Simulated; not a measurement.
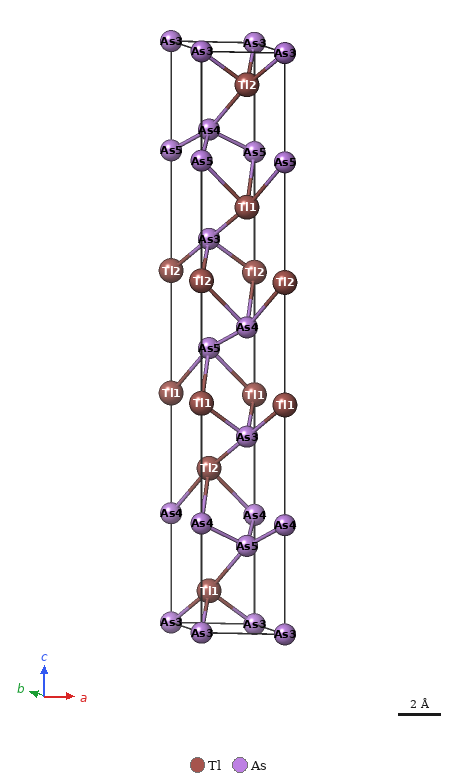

*The structure (ball-and-stick view of the cell 3 times as large as that of the calculation, set on its symmetry axes, seen slightly off an axis; atoms are numbered from 1 in the order of the input).*

Single-point calculation of Tl2As3

- system: Tl2As3 (R-3m, 5 atoms in the cell)
- method: DFT, LDA, plane waves, PAW, spin-polarised

The structure was made by swapping elements on the sites of another compound; it need not be a known phase. Figures and captions count atoms from 1; the log counts them from 0 in places.

Input:
```yaml
crystal:
  lattice:
    - [2.0251223957, 1.1692049603, 9.3862850354]
    - [-2.0251223957, 1.1692049603, 9.3862850354]
    - [0.0, -2.3384099206, 9.3862850354]
  atoms:
    - { symbol: Tl, position: [0.3946350224, 0.3946350224, 0.3946350224], spin: 0.5 }
    - { symbol: Tl, position: [0.6053649776, 0.6053649776, 0.6053649776], spin: 2.0 }
    - { symbol: As, position: [0.0, 0.0, 0.0], spin: -1.0 }
    - { symbol: As, position: [0.1879277515, 0.1879277515, 0.1879277515], spin: 4.0 }
    - { symbol: As, position: [0.8120722485, 0.8120722485, 0.8120722485], spin: -2.0 }
basis:
  ecutwfc: "18.4 Ry"
kpoints:
  mp_grid: { grid: [12, 12, 12] }
hamiltonian:
  xc: lda
scf:
  occupations: { method: gaussian, width: 0.1 }
output:
  forces: true
  eigenvalues: true
  stress: true
magnetization:
  spin_polarized: true
```

Run on 1 thread of Arm Neoverse V1, 24 GiB of memory available, shared host.

Launched with:
```bash
dft run input.yaml --threads 1 --pin off --max-ram 2560MiB --backend cpu --events-out ev --progress --plain --runs-dir out
```

What the program printed:
```
Warning: basis.ecutwfc = 250.34475346308957 eV is below the records' recommended 420 eV, and the density's cutoff is lower with it unless basis.ecutrho_ratio is high enough to keep the records' density cutoff: compare with a run at a higher cutoff
basis.fft_grid_basis auto: the FFT boxes are laid along the combinations [[1, 0, -1], [0, 1, -1], [0, 0, 1]] of the cell's own vectors, 4.050, 4.050 and 9.673 Å long. The dense box has 24×24×50 points. Along the cell's own vectors, as sized, it would have 50×50×50, 4.34 times as many. Of the 6 symmetry operations that the crystal satisfies within crystal.symmetry.tolerance (time reversal apart; of a slab, those that keep its plane) the dense box along the cell's own vectors carries 6, and the one as laid loses 4 of those. basis.fft_grid_basis: typed keeps the cell's own vectors: state it where this run's energies or levels are differenced outside the engine with another run's, or held beside a run that keeps those vectors.
Engine: dft, aarch64-unknown-linux-gnu
Pseudopotentials: kind: paw
Pseudopotential: Tl, paw, valence charge 13, recommended cutoff 420 eV (normal), Tl.paw
Pseudopotential: As, paw, valence charge 15, recommended cutoff 420 eV (normal), As.paw
Functional definition: SPW92
  exchange = slater_x
  correlation = pw_c
Crystal: 5 atoms, lattice volume = 133.348 Å³
Basis set: ecut = 250.34475346308957 eV, 1189 PW (Γ), FFT grids on a1−a3, a2−a3, a3
Bands: 49, of which v1, the nominal top of the filled ones, is band 36 counted from 1 (35 counted from 0)
Symmetry: 6 space group operations
Space group: R3m (ITA 160), of the structure as read, at distance tolerance 5.1e-5 Å
Magnetic group: BNS 160.65 (UNI 1295), of the structure as read, at distance tolerance 5.1e-5 Å
k-points: 189 of 1728 (time reversal used)
Non-local potential: Tl, projectors of the file, l = 0: 2, l = 1: 2, l = 2: 2, l = 3: 1
Non-local potential: As, projectors of the file, l = 0: 2, l = 1: 2, l = 2: 3, l = 3: 1
PAW form: soft (Blöchl's): semilocal exchange-correlation on the pseudo side does not see the compensation charge
PAW frozen core: Tl, regenerated for the run's functional, and the local potential with it (the file was generated under x = pbe(κ = 0.804, μ = 0.2195149727645171), c = pbe(β = 0.06672455060314922))
PAW frozen core: As, regenerated for the run's functional, and the local potential with it (the file was generated under x = pbe(κ = 0.804, μ = 0.2195149727645171), c = pbe(β = 0.06672455060314922))
PAW one-centre angular grid: Tl, 590 points (default); XC on 64 Gauss nodes
PAW one-centre angular grid: As, 590 points (default); XC on 64 Gauss nodes
Initial density: superposition of atomic densities (chi_scale 0.1, normalization cell)
Starting moments: Σ|m| = 9.5 μB on 5 of 5 sites
Initial wavefunctions: pseudopotential atomic-orbital guess
Functional: x = slater, c = lda
SCF iter   1: F=—  HF=-36607.144673 eV  |F-HF|=—  |Δ(HF+E_count)|=         —  Δρ=1.53e-1 (↑1.53e-1 ↓1.48e-1)  dr2=2.89e0  dr2_m=2.75e1  M=0.116 μB ∫|m|=0.856 μB  β_m=0.30  ethr=3.10e-3  ⟨swp⟩=7.0  Hψ=68314  notcnv=0  defer=284
preconditioner: auto → Kerker (q_TF=auto, 2.456 Å⁻¹)  [metal: Δε(μ)=0.002 eV  Ē_g=12.968 eV  σ=0.100 eV  W_gap=0.01  n_scr=36 (ndim 8)  ℏωp=20.6 eV  f_vac=0.000  D(μ)=1.87/eV (n_scr^D=4)]
spin=Collinear: Kerker preconditioning applied to the charge; magnetization (m = ρ↑ − ρ↓) channel mixes plain (no charge-response kernel on spin).
SCF iter   2: F=—  HF=-36608.570807 eV  |F-HF|=—  |Δ(HF+E_count)|=    1.43e0  Δρ=1.07e-1 (↑1.07e-1 ↓1.05e-1)  dr2=1.45e0  dr2_m=1.36e1  M=0.056 μB ∫|m|=0.689 μB  β_m=0.30  ethr=3.10e-3  ⟨swp⟩=1.1  Hψ=21607  notcnv=0  defer=628
SCF iter   3: F=—  HF=-36609.235926 eV  |F-HF|=—  |Δ(HF+E_count)|=   6.65e-1  Δρ=7.45e-2 (↑7.40e-2 ↓7.45e-2)  dr2=6.45e-2  dr2_m=6.73e0  M=0.043 μB ∫|m|=0.544 μB  β_m=0.30  ethr=2.04e-3  ⟨swp⟩=2.5  Hψ=29868  notcnv=0  defer=1586
SCF iter   4: F=—  HF=-36609.689808 eV  |F-HF|=—  |Δ(HF+E_count)|=   4.54e-1  Δρ=5.24e-2 (↑5.24e-2 ↓5.23e-2)  dr2=3.34e-2  dr2_m=3.34e0  M=0.028 μB ∫|m|=0.422 μB  β_m=0.30  ethr=9.08e-5  ⟨swp⟩=2.0  Hψ=35373  notcnv=0  defer=2538
SCF iter   5: F=—  HF=-36609.934370 eV  |F-HF|=—  |Δ(HF+E_count)|=   2.45e-1  Δρ=3.69e-2 (↑3.68e-2 ↓3.69e-2)  dr2=6.53e-3  dr2_m=1.66e0  M=0.015 μB ∫|m|=0.333 μB  β_m=0.30  ethr=4.70e-5  ⟨swp⟩=2.0  Hψ=18355  notcnv=0  defer=2539
SCF iter   6: F=—  HF=-36610.059821 eV  |F-HF|=—  |Δ(HF+E_count)|=   1.25e-1  Δρ=2.60e-2 (↑2.60e-2 ↓2.60e-2)  dr2=1.85e-3  dr2_m=8.26e-1  M=0.007 μB ∫|m|=0.263 μB  β_m=0.30  ethr=9.20e-6  ⟨swp⟩=2.0  Hψ=28494  notcnv=0  defer=2539
SCF iter   7: F=—  HF=-36610.126352 eV  |F-HF|=—  |Δ(HF+E_count)|=   6.65e-2  Δρ=1.84e-2 (↑1.83e-2 ↓1.84e-2)  dr2=4.06e-4  dr2_m=4.11e-1  M=0.001 μB ∫|m|=0.208 μB  β_m=0.30  ethr=2.60e-6  ⟨swp⟩=2.0  Hψ=28659  notcnv=0  defer=2540
Mixer restart at iter 7: flushing history
spin-set hold released at iteration 7 (site moments contracting): the magnetisation degrees of freedom join the quasi-Newton model from the next iteration; the mixer history was flushed
SCF iter   8: F=—  HF=-36610.160456 eV  |F-HF|=—  |Δ(HF+E_count)|=   3.41e-2  Δρ=1.30e-2 (↑1.29e-2 ↓1.30e-2)  dr2=2.20e-4  dr2_m=2.05e-1  M=-0.002 μB ∫|m|=0.164 μB  β_m=0.65  ethr=5.71e-7  ⟨swp⟩=2.0  Hψ=29442  notcnv=0  defer=2540
SCF iter   9: F=—  HF=-36610.199416 eV  |F-HF|=—  |Δ(HF+E_count)|=   3.90e-2  Δρ=5.31e-4 (↑5.24e-4 ↓5.31e-4)  dr2=3.39e-5  dr2_m=3.38e-4  M=-0.007 μB ∫|m|=0.036 μB  β_m=0.80  ethr=3.10e-7  ⟨swp⟩=3.0  Hψ=32206  notcnv=0  defer=2540
SCF iter  10: F=—  HF=-36610.199845 eV  |F-HF|=—  |Δ(HF+E_count)|=   4.29e-4  Δρ=2.30e-4 (↑2.30e-4 ↓2.28e-4)  dr2=3.53e-5  dr2_m=6.31e-5  M=-0.004 μB ∫|m|=0.016 μB  β_m=0.90  ethr=4.78e-8  ⟨swp⟩=2.0  Hψ=31821  notcnv=0  defer=2560
SCF iter  11: F=—  HF=-36610.199952 eV  |F-HF|=—  |Δ(HF+E_count)|=   1.07e-4  Δρ=4.35e-5 (↑3.38e-5 ↓4.35e-5)  dr2=5.58e-6  dr2_m=1.26e-6  M=-0.001 μB ∫|m|=0.003 μB  β_m=0.80  ethr=4.78e-8  ⟨swp⟩=2.0  Hψ=29437  notcnv=0  defer=2560
SCF iter  12: F=—  HF=-36610.199950 eV  |F-HF|=—  |Δ(HF+E_count)|=   1.94e-6  Δρ=1.15e-5 (↑1.15e-5 ↓9.78e-6)  dr2=3.32e-6  dr2_m=6.92e-8  M=-0.000 μB ∫|m|=0.001 μB  β_m=0.87  ethr=7.87e-9  ⟨swp⟩=2.0  Hψ=29398  notcnv=0  defer=2560
SCF iter  13: F=—  HF=-36610.199950 eV  |F-HF|=—  |Δ(HF+E_count)|=   1.41e-7  Δρ=4.75e-6 (↑4.75e-6 ↓4.47e-6)  dr2=7.67e-7  dr2_m=7.01e-9  M=-0.000 μB ∫|m|=0.000 μB  β_m=0.82  ethr=4.68e-9  ⟨swp⟩=1.1  Hψ=15999  notcnv=0  defer=2560
SCF iter  14: F=—  HF=-36610.199950 eV  |F-HF|=—  |Δ(HF+E_count)|=   1.16e-7  Δρ=2.14e-6 (↑1.99e-6 ↓2.14e-6)  dr2=1.11e-7  dr2_m=2.70e-9  M=0.000 μB ∫|m|=0.000 μB  β_m=0.77  ethr=1.08e-9  ⟨swp⟩=2.6  Hψ=29347  notcnv=0  defer=2560
SCF iter  15: F=—  HF=-36610.199950 eV  |F-HF|=—  |Δ(HF+E_count)|=   1.52e-8  Δρ=8.67e-7 (↑8.07e-7 ↓8.67e-7)  dr2=1.65e-9  dr2_m=7.96e-10  M=0.000 μB ∫|m|=0.000 μB  β_m=0.89  ethr=1.41e-10  ⟨swp⟩=9.0  Hψ=69067  notcnv=0
SCF iter  16: F=-36610.199950 eV  HF=-36610.199950 eV  |F-HF|=0.00e0  |Δ(HF+E_count)|=   1.32e-9  Δρ=1.83e-7 (↑1.61e-7 ↓1.83e-7)  dr2=4.48e-11  dr2_m=3.33e-11  M=0.000 μB ∫|m|=0.000 μB  ethr=2.32e-12  ⟨swp⟩=2.0  Hψ=31543  notcnv=0
SCF 1 converged in 16 iterations: F = -36610.199950 eV  dr2 = 4.48e-11
  greatest PAW one-centre occupation: 0.999 electrons in one spin orbital (limit 2), on the As atom at site 4 (counted from 0), in its partial waves of l = 2
```

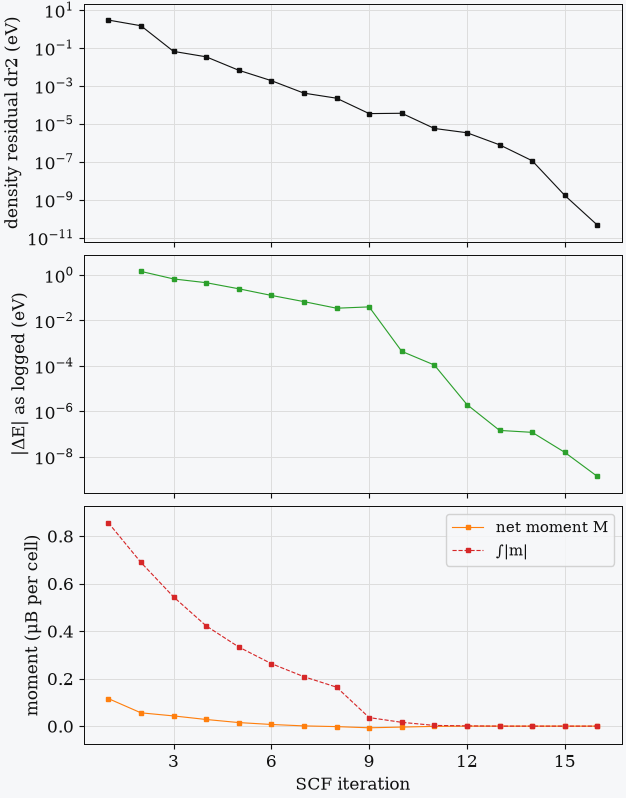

*Convergence of the self-consistent field: density residual dr2, size of the energy change and magnetic moment against the SCF iteration.*

The residual falls almost steadily, with no more than small rises. The net moment goes from 0.1 to 0.0 μB per cell, and ∫|m| falls to zero.

```
WARN: the starting moments were not kept: the SCF closed with an absolute magnetisation of 1.3e-5 μB, where they sum to 9.5 μB in size (5 sites). That is at most 0.1 of that sum. Measured as dr2_m measures the in/out step, that magnetisation stands 1.5e-11 eV from none, at or under the dr2_threshold of 1.0e-7 eV: it is no larger than a step whose dr2_m would equal this threshold. The system may hold no moment; this SCF shows only that its start led to no more than that. To try another start: raise the starting moments (crystal.atoms[].spin, magnetization.per_species, magnetization.initial_magnetization, or on a non-collinear deck that types none of these the spinor_matrix: blocks that start its atoms; where the total moment is fixed, keep their sum and leave initial_magnetization as it is; typed ones take the place of any that the run laid by itself, positive ones on a crystal's lanthanoids without a Hubbard term where scf.initial_density.shell_occupations: [] is typed) or, if the notice of its spin-set hold's release reads "site moments contracting" or "site moments show no strong build", lengthen the hold (scf.mixing.spin_hold: { on: { confirm: 4 } }). Each may lead to a state that holds a moment. A second SCF, from the converged charge density, with the starting moments and any scf.initial_density.shell_occupations laid on it anew, would have followed, and was not run: the deck does not ask for one (magnetization.retry_lost_moments is false, the default). To let it run, set magnetization.retry_lost_moments: true and run the deck again, where that key's refused combinations let it; where memory then withholds it, that run's warning says so.
SCF converged after 16 iterations
Magnetization: 0.0000 μB (35.5000 up, 35.5000 down)
Absolute magnetization: 0.0000 μB (∫|ρ↑−ρ↓|, with the PAW one-centre terms)
Spin contamination: 0.0000 ħ² per cell (⟨S²⟩ above its minimum at these occupations)
Per-site moments (μB) at R_I (Å): [(3.1520195000880025e-7, 1.1989408066176814), (2.4739993056590956e-7, 1.1989408066176814), (6.619000901755651e-6, 1.1989408066176814), (7.369410998801424e-7, 1.0836956220642722), (-1.221326602282214e-6, 1.0836956220642722)]
Free energy (F): -36610.199950 eV
Harris-Foulkes:  -36610.199950 eV  (|F-HF|=0.00e0)
Internal energy: -36610.187662 eV  (E = F + TS)
E sigma→0 (E₀):  -36610.193806 eV
Entropy (-TS):   -0.012288 eV (-2.458 meV/atom)
Fermi energy:    8.505870 eV
--- Per-component energies (eV) ---
  E_band       = -828.660601
  E_kinetic    = 975.306443
  E_local      = -7475.620012  (includes V_loc(G=0)·N_el)
  E_nonlocal   = -1325.348525
  E_hartree    = 3727.044309
  E_xc         = -692.279897
  E_vxc        = -521.834210  (∫ρ·V_xc dr)
  E_paw        = -25024.699198  (= ΣΔE_a)
  E_vpaw       = 64.747639  (= ΣTr[D̂ρ^β])
  E_aug_tail   = -0.000542  (compensation charges beyond the density's cutoff)
  E_ewald      = -6800.532807
  E_core_change = 5.942568  (= ΣΔE_core)
  E_smearing   = -0.012288  (= −TS)
  E_closure    = 0.000000  (closes the sum)
  Σ components = -36610.199950   (vs F -36610.199950, Δ=0.00e0)
--- Forces (eV/Å), atoms counted from 1 ---
  atom   1  Tl    -0.00000000    -0.00000000    -0.05097868
  atom   2  Tl     0.00000000     0.00000000     0.05097761
  atom   3  As    -0.00000000    -0.00000000    -0.00000083
  atom   4  As    -0.00000000    -0.00000000    -0.15263567
  atom   5  As     0.00000000     0.00000000     0.15263450
  max |Σ_I F_I| component: 3.07e-6 eV/Å
--- Stress (GPa, compression-positive) ---
       -4.357690      -0.000000      -0.000000
        0.000000      -4.357690      -0.000000
       -0.000000      -0.000000      -4.335142
  P = ⅓ Tr σ = -4.3502 GPa (-43.502 kbar)
--- Band table (eV; the first three rows and the last of 378) ---
  k-point 0 ↑: bands = ["-28.4792", "-28.4792", "-28.4616", "-28.4616", "-28.4336", "-28.4049", "-28.4049", "-28.4008", "-28.3737", "-28.3737", "-27.6249", "-27.6115", "-27.6115", "-27.5681", "-27.5681", "-4.8177", "-3.0056", "-2.7300", "-2.7300", "-2.6928", "-2.6758", "-2.6758", "-2.6704", "-2.6264", "-2.6264", "-2.5868", "-2.5868", "-0.2464", "2.4549", "3.8919", "6.6419", "6.6419", "7.4112", "8.8807", "8.8807", "8.9600", "10.0313", "10.0313", "10.8639", "11.6171", "13.0482", "13.0482", "15.0270", "15.4214", "15.4608", "15.4608", "16.1082", "16.5257", "16.5257"]
  k-point 1 ↑: bands = ["-28.4888", "-28.4876", "-28.4639", "-28.4633", "-28.4344", "-28.4121", "-28.4052", "-28.4016", "-28.3862", "-28.3835", "-27.6275", "-27.6162", "-27.6146", "-27.5771", "-27.5750", "-4.7519", "-3.0813", "-2.7319", "-2.6997", "-2.6810", "-2.6787", "-2.6735", "-2.6674", "-2.6339", "-2.6282", "-2.5855", "-2.5203", "-0.2237", "2.3959", "3.8943", "6.0703", "6.5075", "7.9421", "8.1509", "8.7936", "9.2347", "10.0177", "10.1267", "10.5231", "12.1363", "13.0628", "13.2202", "14.4886", "14.9189", "15.1475", "15.3993", "16.2896", "16.5369", "16.7752"]
  k-point 2 ↑: bands = ["-28.4925", "-28.4878", "-28.4594", "-28.4567", "-28.4287", "-28.4189", "-28.4094", "-28.4034", "-28.3862", "-28.3813", "-27.6249", "-27.6139", "-27.6137", "-27.5807", "-27.5762", "-4.5561", "-3.1893", "-2.7218", "-2.7186", "-2.6839", "-2.6656", "-2.6645", "-2.6319", "-2.6237", "-2.6224", "-2.5783", "-2.2563", "-0.1974", "2.2377", "3.8512", "5.5009", "6.1983", "7.2306", "8.1029", "8.5241", "9.1361", "9.7329", "10.4132", "10.7822", "12.6329", "13.0429", "13.5397", "13.5882", "14.4270", "14.5856", "15.0707", "16.7861", "16.9054", "17.6120"]
  k-point 188 ↓: bands = ["-28.4901", "-28.4901", "-28.4667", "-28.4667", "-28.4113", "-28.4048", "-28.4048", "-28.3815", "-28.3777", "-28.3777", "-27.6092", "-27.6092", "-27.6033", "-27.5783", "-27.5783", "-4.8035", "-3.0742", "-2.7456", "-2.7456", "-2.6851", "-2.6851", "-2.6754", "-2.6511", "-2.6323", "-2.6323", "-2.5784", "-2.5784", "0.1717", "1.5721", "4.6408", "6.6397", "6.6397", "7.5797", "8.3141", "8.9159", "8.9159", "9.9329", "9.9329", "10.8900", "12.2456", "13.4337", "13.4337", "13.8275", "14.8193", "14.8193", "16.2378", "16.3130", "16.3130", "16.4896"]
```

Results in brief:

- outcome: converged
- space group (tolerance 0.01 Å): R-3m (166)
- electrons treated: 71
- free energy: −36610.2000 eV
- Fermi energy: 8.506 eV
- gap on the k-point mesh: none (metallic)
- net moment of the cell: 0.00 μB
- integrated absolute moment: 0.00 μB
- pressure: −4.35 GPa
- largest force (length of the vector): 0.153 eV/Å
- wall time: 2.9 min
- peak memory: 0.97 GiB

Settings chosen away from the usual ones: magnetization set to {"spin_polarized": true}; basis.ecutwfc set to 18.4 Ry (from 420); hamiltonian.xc set to lda (from pbe). These settings are looser than, or depart from, a standard set-up, so the numbers are not reference values for this system. The program warns: the cutoff is below the recommended one; some starting moments were not kept. Spin–orbit coupling is left out, which matters for Tl.
